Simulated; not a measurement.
# Squeezing and shearing random alloy of the tetragonal HfO2 with Si on Hf sites line, x = 0.0312 (96 atoms)

Aim: relax random alloy of the tetragonal HfO2 with Si on Hf sites line, x = 0.0312 (96 atoms), then change its volume and shape to read moduli from the stress.

Main program and level: unnamed code; Kohn-Sham DFT, PBE, PAW (set soft_2), plane waves.

## Step 1: The structure

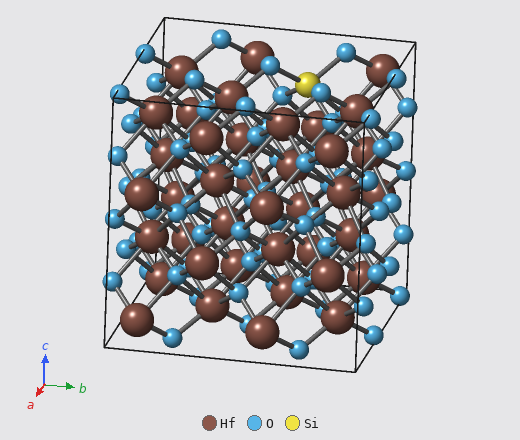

Start, viewed from a free direction; hafnium brown, oxygen blue, silicon yellow. Some periodic images of atoms are drawn too.

The cell holds 96 atoms: 31 Hf, 64 O and 1 Si. Cell: a = 10.132 Å, b = 10.132 Å, c = 10.437 Å, α = 90.0°, β = 90.0°, γ = 90.0°. It derives from HfO2 (tetragonal HfO2 with Si on Hf sites) and SiO2, repeated 2×2×2. Tetragonal HfO2 with Si on Hf sites: 96 atoms, 1 of 32 Hf sites given to Si at random, cell and internal coordinates interpolated linearly between the end members (Vegard's rule); not relaxed, displaced by a Gaussian of 0.02 Å. Lattice constants are starting values near those of PBE.

Limits known from the start: The Brillouin zone is sampled at Γ only. Spin–orbit coupling is left out, which matters for the levels of the heavy elements.

## Step 2: Single point at the start

A single point comes first, to see the forces before anything moves.

File input.yaml:

```yaml
crystal:
  lattice:
    - [10.13202, 0.0, 0.0]
    - [0.0, 10.13202, 0.0]
    - [0.0, 0.0, 10.4373]
  atoms:
    - { symbol: Hf, position: [0.25321, 0.37379, 0.12399] }
    - { symbol: Hf, position: [0.24788, 0.12671, 0.37059] }
    - { symbol: O, position: [0.12844, 0.9985, 0.02561] }
    - { symbol: O, position: [0.12451, 0.00289, 0.27105] }
    - { symbol: O, position: [0.37436, 0.99924, 0.47717] }
    - { symbol: O, position: [0.37283, 0.99966, 0.22332] }
    - { symbol: Hf, position: [8.0e-05, 0.12615, 0.12289] }
    - { symbol: Hf, position: [0.00226, 0.37678, 0.37596] }
    - { symbol: O, position: [0.37678, 0.24865, 0.02476] }
    - { symbol: O, position: [0.37315, 0.24947, 0.27602] }
    - { symbol: O, position: [0.12363, 0.24922, 0.47368] }
    - { symbol: O, position: [0.12333, 0.24868, 0.22498] }
    - { symbol: Hf, position: [0.24779, 0.37546, 0.62818] }
    - { symbol: Hf, position: [0.25146, 0.12462, 0.8733] }
    - { symbol: O, position: [0.12353, 0.00334, 0.5251] }
    - { symbol: O, position: [0.12374, 0.00038, 0.77902] }
    - { symbol: O, position: [0.37524, 0.00122, 0.97558] }
    - { symbol: O, position: [0.3743, 0.99774, 0.72433] }
    - { symbol: Hf, position: [0.99959, 0.12616, 0.62661] }
    - { symbol: Hf, position: [0.00184, 0.37556, 0.8767] }
    - { symbol: O, position: [0.37351, 0.25247, 0.52598] }
    - { symbol: O, position: [0.37441, 0.25096, 0.77486] }
    - { symbol: O, position: [0.12723, 0.253, 0.97919] }
    - { symbol: O, position: [0.12224, 0.24715, 0.72403] }
    - { symbol: Hf, position: [0.25032, 0.87673, 0.1256] }
    - { symbol: Hf, position: [0.24601, 0.6244, 0.37659] }
    - { symbol: O, position: [0.12545, 0.5015, 0.02457] }
    - { symbol: O, position: [0.1246, 0.50037, 0.27579] }
    - { symbol: O, position: [0.37539, 0.50023, 0.47371] }
    - { symbol: O, position: [0.37575, 0.50024, 0.22716] }
    - { symbol: Hf, position: [0.00237, 0.62537, 0.12428] }
    - { symbol: Hf, position: [0.99874, 0.87584, 0.37515] }
    - { symbol: O, position: [0.37432, 0.75009, 0.02381] }
    - { symbol: O, position: [0.37638, 0.74912, 0.27735] }
    - { symbol: O, position: [0.1258, 0.75117, 0.4729] }
    - { symbol: O, position: [0.12533, 0.75146, 0.22317] }
    - { symbol: Hf, position: [0.24947, 0.87506, 0.62237] }
    - { symbol: Si, position: [0.25062, 0.62667, 0.87335] }
    - { symbol: O, position: [0.12569, 0.49741, 0.52493] }
    - { symbol: O, position: [0.12181, 0.50221, 0.77578] }
    - { symbol: O, position: [0.37495, 0.49847, 0.97744] }
    - { symbol: O, position: [0.37888, 0.49633, 0.72737] }
    - { symbol: Hf, position: [0.00321, 0.62567, 0.6227] }
    - { symbol: Hf, position: [0.0017, 0.87464, 0.87384] }
    - { symbol: O, position: [0.37257, 0.75109, 0.52652] }
    - { symbol: O, position: [0.37377, 0.75103, 0.77281] }
    - { symbol: O, position: [0.12658, 0.75009, 0.97464] }
    - { symbol: O, position: [0.1248, 0.75172, 0.72644] }
    - { symbol: Hf, position: [0.75105, 0.37527, 0.12515] }
    - { symbol: Hf, position: [0.75122, 0.12546, 0.37631] }
    - { symbol: O, position: [0.62439, 0.99519, 0.02699] }
    - { symbol: O, position: [0.62932, 0.00087, 0.27481] }
    - { symbol: O, position: [0.87473, 0.99976, 0.47503] }
    - { symbol: O, position: [0.87279, 0.99898, 0.22309] }
    - { symbol: Hf, position: [0.50049, 0.12441, 0.12595] }
    - { symbol: Hf, position: [0.49966, 0.37695, 0.37541] }
    - { symbol: O, position: [0.87932, 0.24626, 0.02376] }
    - { symbol: O, position: [0.87678, 0.25499, 0.27452] }
    - { symbol: O, position: [0.62509, 0.24955, 0.47755] }
    - { symbol: O, position: [0.62443, 0.25134, 0.22439] }
    - { symbol: Hf, position: [0.74749, 0.37562, 0.62596] }
    - { symbol: Hf, position: [0.75255, 0.12478, 0.87382] }
    - { symbol: O, position: [0.62611, 0.00048, 0.52554] }
    - { symbol: O, position: [0.62486, 0.00229, 0.77571] }
    - { symbol: O, position: [0.87876, 0.00219, 0.97626] }
    - { symbol: O, position: [0.87179, 0.00119, 0.72581] }
    - { symbol: Hf, position: [0.5016, 0.12706, 0.62423] }
    - { symbol: Hf, position: [0.50163, 0.37389, 0.87875] }
    - { symbol: O, position: [0.87237, 0.24652, 0.52184] }
    - { symbol: O, position: [0.87324, 0.24779, 0.77875] }
    - { symbol: O, position: [0.62436, 0.24735, 0.97714] }
    - { symbol: O, position: [0.62384, 0.24756, 0.72668] }
    - { symbol: Hf, position: [0.75123, 0.87414, 0.1277] }
    - { symbol: Hf, position: [0.75025, 0.62819, 0.37596] }
    - { symbol: O, position: [0.62808, 0.50022, 0.02266] }
    - { symbol: O, position: [0.62983, 0.49892, 0.27462] }
    - { symbol: O, position: [0.87362, 0.4996, 0.47547] }
    - { symbol: O, position: [0.8754, 0.5013, 0.22843] }
    [... 12 atom lines left out ...]
    - { symbol: Hf, position: [0.50165, 0.62805, 0.62645] }
    - { symbol: Hf, position: [0.50175, 0.87327, 0.87334] }
    - { symbol: O, position: [0.87216, 0.75243, 0.52451] }
    - { symbol: O, position: [0.87776, 0.74846, 0.77416] }
    - { symbol: O, position: [0.62519, 0.75182, 0.97512] }
    - { symbol: O, position: [0.62542, 0.75003, 0.72534] }
kpoints:
  mp_grid: { grid: [1, 1, 1] }
hamiltonian:
  xc: pbe
scf:
  occupations: { method: gaussian, width: 0.05 }
output:
  forces: true
```

Run with:

```bash
$ dft run input.yaml --threads 4 --pin off --max-ram 8192MiB --backend cpu --events-out ev --progress --plain --runs-dir out
```

Numbers of over 12 decimals in the logs are rounded to 6 here.

Log:

```text
Engine: dft, aarch64-unknown-linux-gnu
Pseudopotentials: kind: paw
Pseudopotential: Hf, paw, valence charge 26, recommended cutoff 420 eV (normal), Hf.paw
Pseudopotential: O, paw, valence charge 6, recommended cutoff 420 eV (normal), O.paw
Pseudopotential: Si, paw, valence charge 4, recommended cutoff 420 eV (normal), Si.paw
[... 5 lines on functional and potentials left out ...]
Crystal: 96 atoms, lattice volume = 1071.471 Å³
Basis set: ecut = 420 eV, 20943 PW (Γ), exchange–correlation on 144×144×144 points (8 copies of the dense FFT grid, shifted against one another)
Bands: 693, of which v1, the nominal top of the filled ones, is band 597 counted from 1 (596 counted from 0)
Symmetry: 1 space group operations
Space group: P1 (ITA 1), of the structure as read, at distance tolerance 1.0e-4 Å
k-points: 1
[... 7 lines on functional and potentials left out ...]
Initial density: superposition of atomic densities (neutral atoms: chi_scale 0, normalization atom), corrected by the library's trained network
Initial wavefunctions: pseudopotential atomic-orbital guess
Functional: x = pbe(κ = 0.804, μ = 0.219515), c = pbe(β = 0.066725)
SCF iter   1: F=—  HF=-524474.332446 eV  |F-HF|=—  |Δ(HF+E_count)|=         —  Δρ=4.69e-3  dr2=3.59e-1  ethr=1.77e-3  ⟨swp⟩=5.0  Hψ=2096  notcnv=0  defer=43
preconditioner: auto → Resta (q_TF=auto, 2.778 Å⁻¹)  ε∞=5.7  [insulator: Δε(μ)=2.730 eV  Ē_g=17.531 eV  σ=0.050 eV  W_gap=1.00  n_scr=388 (ndim 8)  ℏωp=38.2 eV  f_vac=0.059  D(μ)=0.00/eV (n_scr^D=0)  ε∞_Penn≈5.7]
SCF iter   2: F=—  HF=-524474.281314 eV  |F-HF|=—  |Δ(HF+E_count)|=   5.11e-2  Δρ=2.47e-3  dr2=8.71e-2  ethr=3.00e-5  ⟨swp⟩=2.0  Hψ=1260  notcnv=0  defer=89
SCF iter   3: F=—  HF=-524474.268106 eV  |F-HF|=—  |Δ(HF+E_count)|=   1.32e-2  Δρ=1.12e-3  dr2=1.87e-2  ethr=7.30e-6  ⟨swp⟩=2.0  Hψ=1075  notcnv=0  defer=88
automatic band count: iteration 3 solves 692 bands in place of 693: the levels show a gap, and the empty bands left out lie too high to hold charge; the band table lists the bands solved (type scf.n_extra_bands for more)
SCF iter   4: F=—  HF=-524474.264531 eV  |F-HF|=—  |Δ(HF+E_count)|=   3.57e-3  Δρ=3.43e-4  dr2=1.35e-3  ethr=1.57e-6  ⟨swp⟩=2.0  Hψ=1077  notcnv=0  defer=88
SCF iter   5: F=—  HF=-524474.264615 eV  |F-HF|=—  |Δ(HF+E_count)|=   8.33e-5  Δρ=2.15e-4  dr2=4.25e-4  ethr=1.13e-7  ⟨swp⟩=2.0  Hψ=1269  notcnv=0  defer=88
SCF iter   6: F=—  HF=-524474.264543 eV  |F-HF|=—  |Δ(HF+E_count)|=   7.12e-5  Δρ=5.08e-5  dr2=2.57e-5  ethr=3.56e-8  ⟨swp⟩=2.0  Hψ=1077  notcnv=0  defer=88
SCF iter   7: F=—  HF=-524474.264889 eV  |F-HF|=—  |Δ(HF+E_count)|=   3.46e-4  Δρ=2.58e-5  dr2=7.21e-6  ethr=2.15e-9  ⟨swp⟩=2.0  Hψ=1193  notcnv=0  defer=88
SCF iter   8: F=—  HF=-524474.264891 eV  |F-HF|=—  |Δ(HF+E_count)|=   1.20e-6  Δρ=1.15e-5  dr2=1.27e-6  ethr=6.04e-10  ⟨swp⟩=2.0  Hψ=1198  notcnv=0  defer=88
SCF iter   9: F=—  HF=-524474.264891 eV  |F-HF|=—  |Δ(HF+E_count)|=   4.96e-7  Δρ=4.29e-6  dr2=1.77e-7  ethr=1.06e-10  ⟨swp⟩=2.0  Hψ=1200  notcnv=0  defer=88
SCF iter  10: F=-524474.264891 eV  HF=-524474.264891 eV  |F-HF|=5.47e-9  |Δ(HF+E_count)|=   1.25e-7  Δρ=2.10e-6  dr2=4.79e-8  ethr=8.38e-12  ⟨swp⟩=5.0  Hψ=2774  notcnv=0
SCF 1 converged in 10 iterations: F = -524474.264891 eV  dr2 = 4.79e-8
  greatest PAW one-centre occupation: 0.999 electrons in one spin orbital (limit 2), on the Hf atom at site 73 (counted from 0), in its partial waves of l = 0
SCF converged after 10 iterations
Free energy (F): -524474.264891 eV
Harris-Foulkes:  -524474.264891 eV  (|F-HF|=5.47e-9)
Internal energy: -524474.264891 eV  (E = F + TS)
E sigma→0 (E₀):  -524474.264891 eV
Fermi energy:    15.825576 eV
--- Per-component energies (eV) ---
  E_band       = 776.694055
  E_kinetic    = 24323.209372
  E_local      = -186259.970828  (includes V_loc(G=0)·N_el)
  E_nonlocal   = -35441.422095
  E_hartree    = 85291.116659
  E_xc         = -14083.548710
  E_vxc        = -14334.247729  (∫ρ·V_xc dr)
  E_paw        = -225365.224072  (= ΣΔE_a)
  E_vpaw       = 41906.759078  (= ΣTr[D̂ρ^β])
  E_aug_tail   = 0.160345  (compensation charges beyond the density's cutoff)
  E_ewald      = -172938.585562
  E_smearing   = -0.000000  (= −TS)
  E_closure    = 0.000000  (closes the sum)
  Σ components = -524474.264891   (vs F -524474.264891, Δ=0.00e0)
--- Forces (eV/Å), atoms counted from 1 ---
  atom   1  Hf    -0.70924125     0.10837620     0.09287936
  atom   2  Hf    -0.00955296    -0.32138842     0.70606674
  atom   3  O     -0.45438284     0.31925004    -0.05489076
  atom   4  O     -0.31759794    -0.54775201     0.67984390
  atom   5  O      0.00431116     0.11008735    -0.70927504
  atom   6  O      0.51833963     0.24601945     0.37190434
  atom   7  Hf     0.19541281    -0.64640892     0.32961223
  atom   8  Hf    -0.76707108    -0.22316532    -0.21964926
  atom   9  O     -0.02657505     0.36821679     0.18566745
  atom  10  O      0.34939103     0.32512236    -0.16622636
  atom  11  O      0.08452714     0.09031713     0.12202017
  atom  12  O      0.59450288     0.50790092    -0.09511014
  atom  13  Hf     1.04472743    -0.21768443    -0.15175817
  atom  14  Hf     0.06529461    -0.20792315     0.52621077
[...]
atom  95  O     -0.04430419    -0.37922200    -0.22019676
  atom  96  O     -0.17019696     0.29710501     0.27120731
  max |Σ_I F_I| component: 1.76e-5 eV/Å
```

The job ended after 26 s (4 threads of Arm Neoverse V2, shared host; peak memory 2 GiB; 100 s of CPU time).

The r.m.s. force at the start is 0.52 eV/Å.

(Continued in part 2 of 4.)

[Logs are printed without paths, hosts, clocks, repeated set-up lines and the standing remarks that a program may print on its own settings, such as how far it seeks lower states.]

[Hosts, paths, dates, database ids (printed as entryN), source tags and the programs' standing remarks are cut or masked in the printed files.]
